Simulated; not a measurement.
## Run report: BN2H5, geometry relaxation (part 3 of 3)

BN2H5; UKS BLYP-D4/def2-SVP. The run did not end well. It belongs to a series of runs on one base structure; here: end point B relaxed.

Geometry of the input (Å):
```
N  -0.7481  0.6081  -0.9762
B  0.0750  0.2593  0.1922
N  0.8331  -1.0366  0.1427
H  -0.7950  0.5988  0.8970
H  -1.2636  1.5464  -0.7600
H  0.1569  0.9882  1.1346
H  1.8983  -0.7870  0.2929
H  0.6133  -1.5766  0.9851
```

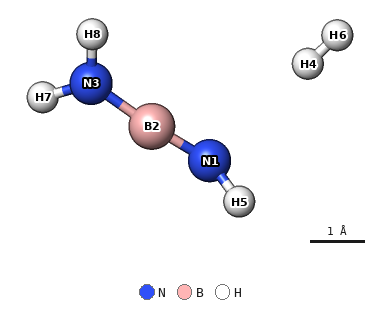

Figure 1. The geometry at step 37 of the log (ball-and-stick view, seen on its broad side; atoms are numbered from 1 in the order of the input).

Trajectory as extended XYZ, continued
```
8
Properties=species:S:1:pos:R:3:forces:R:3 step=23 energy=-3733.85778 accepted=F
N    -0.7221    0.6173   -0.9089    0.0138   0.3163  -0.2413
B     0.2410   -0.1163   -0.4943    0.0454  -0.0321   0.0133
N     1.1573   -1.0409    0.0098    0.5023  -0.5919  -0.6859
H    -1.0632    1.1358    1.7454   -0.0089   0.0119   0.0347
H    -0.8919    1.5307   -1.3381    0.0728  -0.4031   0.2650
H    -1.0468    1.2577    2.5052   -0.0043  -0.0028  -0.0210
H     1.7116   -1.6773   -0.6158   -0.6460   0.7099   0.7871
H     1.3839   -1.1066    1.0050    0.0250  -0.0083  -0.1520
8
Properties=species:S:1:pos:R:3:forces:R:3 step=24 energy=-3733.87227 accepted=F
N    -0.7265    0.5884   -0.9319   -0.0076   0.0099  -0.2179
B     0.2311   -0.1506   -0.5276    0.0567  -0.0426   0.1483
N     1.1303   -1.0823   -0.0127   -0.0402   0.0331  -0.0397
H    -1.0411    1.1776    1.7625   -0.0034  -0.0106  -0.0627
H    -0.9069    1.5107   -1.3058   -0.0610   0.0529   0.0868
H    -1.0071    1.3010    2.5184   -0.0032   0.0143   0.0659
H     1.8414   -1.5325   -0.5866    0.0015  -0.0656   0.0123
H     1.2487   -1.2117    0.9919    0.0572   0.0085   0.0070
8
Properties=species:S:1:pos:R:3:forces:R:3 step=25 energy=-3733.88182
N    -0.7036    0.5907   -1.0082   -0.0296   0.0410  -0.0172
B     0.2386   -0.1262   -0.5355    0.0231  -0.0592   0.0335
N     1.1272   -1.0534    0.0064    0.0434  -0.0130  -0.0398
H    -1.0184    1.1461    1.7748   -0.0019   0.0005   0.0072
H    -0.9414    1.5225   -1.3206    0.0075  -0.0025   0.0020
H    -0.9819    1.2573    2.5345   -0.0034  -0.0001  -0.0120
H     1.8020   -1.5728   -0.5563   -0.0455   0.0304   0.0306
H     1.2474   -1.1638    1.0132    0.0065   0.0029  -0.0042
8
Properties=species:S:1:pos:R:3:forces:R:3 step=26 energy=-3733.88186
N    -0.7132    0.5999   -0.9543    0.0277   0.0094  -0.0498
B     0.2364   -0.1342   -0.5185    0.0166  -0.0010   0.0332
N     1.1348   -1.0653    0.0018    0.1013  -0.0751  -0.0923
H    -1.0476    1.1535    1.7538   -0.0025  -0.0018  -0.0043
H    -0.9139    1.5288   -1.3045    0.0042  -0.0450   0.0466
H    -1.0159    1.2690    2.5127   -0.0052   0.0054   0.0088
H     1.7752   -1.6062   -0.5873   -0.1465   0.0998   0.1416
H     1.3141   -1.1450    1.0046    0.0046   0.0082  -0.0838
8
Properties=species:S:1:pos:R:3:forces:R:3 step=27 energy=-3733.88328
N    -0.7075    0.5943   -0.9581   -0.0169   0.0610  -0.0419
B     0.2473   -0.1329   -0.5242    0.0219  -0.0345   0.0429
N     1.1481   -1.0609   -0.0054    0.0789  -0.0633  -0.1387
H    -1.0596    1.1599    1.7666   -0.0025  -0.0013  -0.0005
H    -0.9132    1.5267   -1.2958    0.0068  -0.0424   0.0242
H    -1.0351    1.2841    2.5246   -0.0046   0.0033  -0.0006
H     1.7636   -1.6275   -0.5945   -0.1031   0.0818   0.1103
H     1.3263   -1.1432    0.9952    0.0196  -0.0047   0.0044
8
Properties=species:S:1:pos:R:3:forces:R:3 step=28 energy=-3733.88590
N    -0.6983    0.5949   -0.9106    0.0630  -0.0406   0.0180
B     0.2695   -0.1408   -0.5154   -0.0425   0.0083  -0.0147
N     1.1836   -1.0753   -0.0344    0.0092   0.0042   0.0174
H    -1.1265    1.1787    1.7783    0.0033   0.0227   0.0689
H    -0.8950    1.5253   -1.2566   -0.0032   0.0069   0.0076
H    -1.1087    1.3570    2.5280   -0.0109  -0.0189  -0.0733
H     1.7321   -1.6872   -0.6374   -0.0199   0.0039  -0.0227
H     1.4132   -1.1521    0.9564    0.0009   0.0134  -0.0011
8
Properties=species:S:1:pos:R:3:forces:R:3 step=29 energy=-3733.88237 accepted=F
N    -0.6823    0.5915   -0.8109    0.3259  -0.2710   0.1365
B     0.3110   -0.1617   -0.4983   -0.2300   0.1488  -0.0454
N     1.2507   -1.1059   -0.0867    0.2181  -0.2815  -0.0944
H    -1.2473    1.2285    1.7887    0.0015   0.1327   0.3424
H    -0.8538    1.5239   -1.1660   -0.0079   0.0367  -0.0234
H    -1.2593    1.4848    2.5259   -0.0092  -0.1287  -0.3537
H     1.6643   -1.8024   -0.7278   -0.2151   0.3721   0.3848
H     1.5867   -1.1582    0.8834   -0.0833  -0.0091  -0.3469
8
Properties=species:S:1:pos:R:3:forces:R:3 step=30 energy=-3733.88852
N    -0.6835    0.6011   -0.8740   -0.0507   0.0647   0.0041
B     0.2826   -0.1469   -0.5063    0.0711  -0.0718   0.0463
N     1.1975   -1.0913   -0.0456   -0.0152   0.0356   0.0187
H    -1.1524    1.1916    1.7753   -0.0071   0.0169   0.0381
H    -0.8807    1.5293   -1.2254   -0.0039  -0.0072  -0.0143
H    -1.1773    1.3837    2.5205   -0.0036  -0.0120  -0.0429
H     1.6801   -1.7415   -0.6639    0.0154  -0.0215  -0.0013
H     1.5036   -1.1255    0.9276   -0.0059  -0.0046  -0.0487
8
Properties=species:S:1:pos:R:3:forces:R:3 step=31 energy=-3733.88968
N    -0.6688    0.6159   -0.8087    0.0587   0.0007  -0.0203
B     0.3072   -0.1441   -0.4844   -0.1173   0.0690  -0.0566
N     1.2281   -1.0988   -0.0650    0.1592  -0.2001  -0.0999
H    -1.1948    1.2136    1.7814   -0.0173   0.0377   0.0978
H    -0.8688    1.5176   -1.2260    0.0197  -0.0469   0.0591
H    -1.2517    1.4207    2.5231    0.0035  -0.0308  -0.1022
H     1.6253   -1.8001   -0.7014   -0.1115   0.1958   0.2448
H     1.5933   -1.1243    0.8893    0.0050  -0.0254  -0.1227
8
Properties=species:S:1:pos:R:3:forces:R:3 step=32 energy=-3733.88930 accepted=F
N    -0.6579    0.6096   -0.7887    0.0443   0.1347   0.0545
B     0.3228   -0.1535   -0.4848   -0.0237  -0.0177  -0.0114
N     1.2535   -1.1109   -0.0843    0.1779  -0.2373  -0.0675
H    -1.2515    1.2384    1.7706   -0.0082   0.0298   0.1055
H    -0.8555    1.5357   -1.1566    0.0352  -0.1700   0.0110
H    -1.3034    1.4485    2.5121   -0.0031  -0.0276  -0.1127
H     1.5765   -1.8655   -0.7072   -0.1100   0.3330   0.3180
H     1.6855   -1.1018    0.8472   -0.1124  -0.0450  -0.2975
8
Properties=species:S:1:pos:R:3:forces:R:3 step=33 energy=-3733.89359
N    -0.6645    0.6172   -0.7840   -0.0325   0.0455  -0.0204
B     0.3087   -0.1511   -0.4797    0.0771  -0.0862   0.0140
N     1.2339   -1.1111   -0.0744    0.0408   0.0057   0.0768
H    -1.2243    1.2322    1.7684   -0.0050   0.0083   0.0219
H    -0.8610    1.5222   -1.1929   -0.0020  -0.0044   0.0210
H    -1.2732    1.4319    2.5101   -0.0084  -0.0027  -0.0225
H     1.6121   -1.8195   -0.7045   -0.0313   0.0317   0.0440
H     1.6381   -1.1212    0.8652   -0.0388   0.0021  -0.1348
8
Properties=species:S:1:pos:R:3:forces:R:3 step=34 energy=-3733.89667
N    -0.6519    0.6200   -0.7329   -0.0082   0.0122  -0.0238
B     0.3268   -0.1581   -0.4707    0.0472  -0.0639   0.0120
N     1.2605   -1.1222   -0.0971    0.0491   0.0055   0.0900
H    -1.2670    1.2619    1.7619   -0.0006  -0.0010   0.0086
H    -0.8553    1.5176   -1.1543   -0.0012   0.0091   0.0215
H    -1.3296    1.4687    2.5002   -0.0129   0.0052  -0.0071
H     1.5851   -1.8583   -0.7248   -0.0326   0.0285   0.0345
H     1.7013   -1.1290    0.8260   -0.0409   0.0045  -0.1357
8
Properties=species:S:1:pos:R:3:forces:R:3 step=35 energy=-3733.90094
N    -0.6338    0.6173   -0.6838    0.1118  -0.0766   0.0480
B     0.3529   -0.1698   -0.4702   -0.0931   0.0654   0.0105
N     1.2991   -1.1325   -0.1305    0.0976  -0.1484  -0.0331
H    -1.3195    1.2918    1.7617   -0.0003  -0.0048   0.0081
H    -0.8417    1.5211   -1.0894   -0.0040   0.0071  -0.0253
H    -1.4149    1.5204    2.4902   -0.0122   0.0058  -0.0104
H     1.5353   -1.9247   -0.7350   -0.0514   0.1549   0.1199
H     1.7925   -1.1231    0.7652   -0.0484  -0.0034  -0.1176
8
Properties=species:S:1:pos:R:3:forces:R:3 step=36 energy=-3733.89927 accepted=F
N    -0.6017    0.6384   -0.5859    0.2188  -0.1554   0.0024
B     0.3829   -0.1728   -0.4454   -0.1037   0.0577   0.0265
N     1.3370   -1.1519   -0.1669    0.2283  -0.3184   0.0478
H    -1.3926    1.3195    1.7541    0.0109  -0.0102  -0.0133
H    -0.8239    1.5127   -1.0488    0.0136  -0.0283   0.0216
H    -1.5172    1.5734    2.4693   -0.0233   0.0133   0.0170
H     1.4539   -2.0012   -0.7452   -0.0557   0.4872   0.3721
H     1.9315   -1.1176    0.6772   -0.2888  -0.0459  -0.4740
8
Properties=species:S:1:pos:R:3:forces:R:3 step=37 energy=-3733.90367
N    -0.6106    0.6329   -0.6155   -0.1222   0.1268  -0.1004
B     0.3692   -0.1663   -0.4435    0.1644  -0.1988   0.0249
N     1.3166   -1.1448   -0.1491   -0.0722   0.1331   0.0264
H    -1.3379    1.2972    1.7666   -0.0127   0.0131   0.0121
H    -0.8369    1.4999   -1.0888    0.0034  -0.0027   0.0668
H    -1.4836    1.5630    2.4744   -0.0052  -0.0054  -0.0102
H     1.4986   -1.9441   -0.7520   -0.0130  -0.0669  -0.0367
H     1.8545   -1.1371    0.7161    0.0574   0.0008   0.0171
8
Properties=species:S:1:pos:R:3:forces:R:3 step=38 energy=-3733.90787
N    -0.6019    0.6439   -0.5883   -0.0488   0.1014  -0.0461
B     0.3746   -0.1644   -0.4296    0.0822  -0.1101  -0.0143
N     1.3198   -1.1483   -0.1509   -0.0169   0.0499   0.0246
H    -1.3494    1.2869    1.7454   -0.0181   0.0202   0.0226
H    -0.8251    1.5131   -1.0602    0.0036  -0.0385   0.0445
H    -1.5111    1.5588    2.4480   -0.0041  -0.0087  -0.0125
H     1.4419   -1.9796   -0.7287   -0.0051   0.0029   0.0239
H     1.9212   -1.1098    0.6726    0.0071  -0.0170  -0.0427
8
Properties=species:S:1:pos:R:3:forces:R:3 step=39 energy=-3733.90967
N    -0.5753    0.6512   -0.5544   -0.0058   0.1122  -0.0060
B     0.3971   -0.1688   -0.4240    0.0505  -0.0857  -0.0222
N     1.3417   -1.1608   -0.1729    0.1291  -0.1377   0.0580
H    -1.4035    1.3132    1.7527   -0.0189   0.0269   0.0615
H    -0.8029    1.5141   -1.0368   -0.0015  -0.0689   0.0290
H    -1.5814    1.5793    2.4553    0.0030  -0.0206  -0.0583
H     1.3767   -2.0359   -0.7093    0.0338   0.2546   0.2071
H     2.0176   -1.0917    0.5976   -0.1903  -0.0807  -0.2690
8
Properties=species:S:1:pos:R:3:forces:R:3 step=40 energy=-3733.91423
N    -0.5577    0.6528   -0.5341   -0.0219   0.1238  -0.0131
B     0.4127   -0.1720   -0.4233    0.0690  -0.1290  -0.0177
N     1.3568   -1.1695   -0.1902   -0.0071   0.0267   0.0207
H    -1.4342    1.3352    1.7668   -0.0135   0.0215   0.0554
H    -0.7970    1.5051   -1.0292   -0.0021  -0.0564   0.0335
H    -1.6236    1.6025    2.4657    0.0023  -0.0188  -0.0581
H     1.3619   -2.0527   -0.7043    0.0258   0.0800   0.0777
H     2.0510   -1.1008    0.5569   -0.0524  -0.0478  -0.0984
8
Properties=species:S:1:pos:R:3:forces:R:3 step=41 energy=-3733.91734
N    -0.5065    0.6801   -0.4673    0.1370  -0.1979   0.0232
B     0.4292   -0.1930   -0.4053   -0.1947   0.2007  -0.0126
N     1.3380   -1.2181   -0.1739    0.1680   0.0855   0.1451
H    -1.4655    1.3691    1.7981   -0.0014  -0.0055  -0.0442
H    -0.7815    1.4872   -1.0112   -0.0093   0.0721  -0.0077
H    -1.7461    1.6549    2.4546   -0.0107   0.0100   0.0341
H     1.3440   -2.0800   -0.7102   -0.0380  -0.1826  -0.0996
H     2.1582   -1.0998    0.4235   -0.0508   0.0177  -0.0384
8
Properties=species:S:1:pos:R:3:forces:R:3 step=42 energy=-3733.91733 accepted=F
N    -0.5069    0.6818   -0.4647    0.1453  -0.1877   0.0583
B     0.4271   -0.1930   -0.4030   -0.2224   0.1720  -0.0765
N     1.3371   -1.2179   -0.1806    0.1722   0.1842   0.2137
H    -1.4673    1.3643    1.7915   -0.0026  -0.0025  -0.0369
H    -0.7722    1.4955   -1.0031   -0.0238   0.0779  -0.0263
H    -1.7446    1.6487    2.4503   -0.0099   0.0078   0.0289
H     1.3381   -2.0923   -0.6920   -0.0642  -0.2482  -0.1629
H     2.1586   -1.0865    0.4100    0.0055  -0.0035   0.0015
8
Properties=species:S:1:pos:R:3:forces:R:3 step=43 energy=-3733.91913
N    -0.5106    0.6738   -0.4704    0.0889  -0.0873   0.0061
B     0.4298   -0.1930   -0.4080   -0.1253   0.1204  -0.0028
N     1.3445   -1.2145   -0.1800    0.1004  -0.0044   0.0417
H    -1.4700    1.3719    1.7940   -0.0076  -0.0004  -0.0208
H    -0.7789    1.4928   -1.0020   -0.0040   0.0154   0.0089
H    -1.7441    1.6538    2.4557   -0.0032   0.0031   0.0108
H     1.3405   -2.0869   -0.7056   -0.0227  -0.0537  -0.0204
H     2.1586   -1.0976    0.4246   -0.0264   0.0070  -0.0235
8
Properties=species:S:1:pos:R:3:forces:R:3 step=44 energy=-3733.92106
N    -0.4879    0.6826   -0.4228    0.0684   0.0171  -0.0182
B     0.4462   -0.1929   -0.3966   -0.1005   0.0212  -0.0229
N     1.3633   -1.2208   -0.2051    0.2062  -0.1268   0.0361
H    -1.5071    1.3872    1.7746   -0.0211   0.0177   0.0450
H    -0.7695    1.4989   -0.9551    0.0048  -0.0556   0.0303
H    -1.7893    1.6655    2.4371    0.0128  -0.0162  -0.0478
H     1.2963   -2.1319   -0.6693   -0.0001   0.2064   0.1013
H     2.2178   -1.0882    0.3454   -0.1704  -0.0638  -0.1238
8
Properties=species:S:1:pos:R:3:forces:R:3 step=45 energy=-3733.92273
N    -0.4812    0.6820   -0.4066    0.0479   0.0152  -0.0190
B     0.4537   -0.1923   -0.3959   -0.0662  -0.0339  -0.0209
N     1.3774   -1.2187   -0.2254    0.0801  -0.0268   0.0212
H    -1.5191    1.3951    1.7703   -0.0083   0.0082   0.0312
H    -0.7746    1.4930   -0.9396    0.0010  -0.0264   0.0218
H    -1.7981    1.6753    2.4326    0.0011  -0.0075  -0.0311
H     1.2909   -2.1373   -0.6651   -0.0109   0.1163   0.0490
H     2.2209   -1.0966    0.3379   -0.0446  -0.0452  -0.0522
8
Properties=species:S:1:pos:R:3:forces:R:3 step=46 energy=-3733.92356
N    -0.4647    0.6831   -0.4110    0.1241  -0.0946   0.0356
B     0.4665   -0.1966   -0.4039   -0.1325   0.0490  -0.0219
N     1.3892   -1.2243   -0.2390    0.0606   0.0383   0.0408
H    -1.5484    1.4061    1.8012    0.0143  -0.0052  -0.0183
H    -0.7641    1.4878   -0.9471   -0.0200   0.0238  -0.0160
H    -1.8328    1.6983    2.4539   -0.0139   0.0031   0.0052
H     1.2815   -2.1496   -0.6532   -0.0216   0.0106  -0.0052
H     2.2427   -1.1042    0.3074   -0.0110  -0.0249  -0.0201
8
Properties=species:S:1:pos:R:3:forces:R:3 step=47 energy=-3733.92528
N    -0.4506    0.6826   -0.3690    0.0895  -0.0609  -0.0054
B     0.4775   -0.1997   -0.3914   -0.0368   0.0242   0.0317
N     1.4060   -1.2279   -0.2524   -0.0680   0.0295  -0.0351
H    -1.5661    1.4221    1.7865    0.0228  -0.0139  -0.0240
H    -0.7730    1.4793   -0.9053   -0.0073   0.0002   0.0022
H    -1.8655    1.7203    2.4294   -0.0233   0.0119   0.0185
H     1.2631   -2.1548   -0.6532    0.0079   0.0008   0.0091
H     2.2784   -1.1214    0.2636    0.0151   0.0081   0.0030
8
Properties=species:S:1:pos:R:3:forces:R:3 step=48 energy=-3733.92640
N    -0.4238    0.6938   -0.3291    0.0787  -0.0519  -0.0203
B     0.4936   -0.1987   -0.3780   -0.0141   0.0234   0.0325
N     1.4185   -1.2339   -0.2671   -0.0483  -0.0511  -0.0391
H    -1.5833    1.4298    1.7848    0.0063   0.0047   0.0058
H    -0.7732    1.4727   -0.8754    0.0017  -0.0112   0.0153
H    -1.9155    1.7383    2.4078   -0.0072  -0.0050  -0.0089
H     1.2292   -2.1719   -0.6274    0.0530   0.0943   0.0559
H     2.3244   -1.1295    0.1926   -0.0700  -0.0033  -0.0413
8
Properties=species:S:1:pos:R:3:forces:R:3 step=49 energy=-3733.92713
N    -0.4089    0.7007   -0.3076    0.0905  -0.0340  -0.0057
B     0.5010   -0.1984   -0.3711   -0.0171   0.0134   0.0170
N     1.4228   -1.2377   -0.2774   -0.0611  -0.0883  -0.0422
H    -1.5842    1.4364    1.7823   -0.0154   0.0128   0.0268
H    -0.7664    1.4764   -0.8529   -0.0124  -0.0153   0.0047
H    -1.9508    1.7371    2.3909    0.0122  -0.0131  -0.0278
H     1.2076   -2.1868   -0.5940    0.0662   0.1360   0.0556
H     2.3489   -1.1271    0.1381   -0.0628  -0.0114  -0.0283
8
Properties=species:S:1:pos:R:3:forces:R:3 step=50 energy=-3733.92380 accepted=F
N    -0.3511    0.7433   -0.2714   -0.0520   0.0339  -0.1340
B     0.5278   -0.1848   -0.3582   -0.0972   0.0137  -0.0284
N     1.4243   -1.2461   -0.2890    0.2069  -0.0951   0.0634
H    -1.5920    1.4433    1.7969   -0.0854   0.0619   0.1064
H    -0.7809    1.4520   -0.8619    0.1201  -0.0922   0.1418
H    -2.0093    1.7340    2.3820    0.0834  -0.0606  -0.1118
H     1.1682   -2.2034   -0.5506    0.0737   0.2029   0.0848
H     2.3831   -1.1378    0.0605   -0.2494  -0.0644  -0.1220
```

Outcome

- outcome: not converged
- hardware: 2 threads of Arm Neoverse N1, 16 GiB of memory available, shared host
- wall time: 89 s (CPU time 2.8 min)
- peak memory: 0.15 GiB

Diagnosis

The run did not converge: “geometry relaxation did not converge after 50 steps: max|allowed force component| = 1.36e-1 eV/Å (threshold 2.0e-2). Raise `relax.max_steps` over both its present limit and 50, loosen `relax.f_tol`, or start from a geometry closer to equilibrium …” Its last values aren't those of a finished run.
